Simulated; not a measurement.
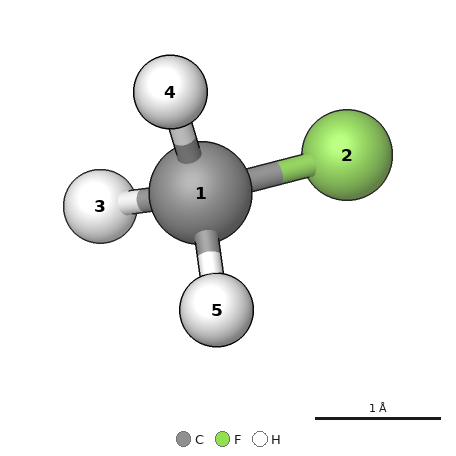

Computed geometry: PBE0-D4/def2-TZVP optimisation. No frequency run is at hand to confirm it as a minimum.

Give the bond lengths.

| bond | length (Å) |
| --- | --- |
| C1–F2 | 1.376 |
| C1–H3 | 1.092 |
| C1–H4 | 1.092 |
| C1–H5 | 1.092 |

Run time: the PBE0-D4/def2-TZVP relaxation behind this (5 atoms in its input) took 0.7 s on 4 threads of AMD EPYC 9R45. The host was shared, and the program was a development build.
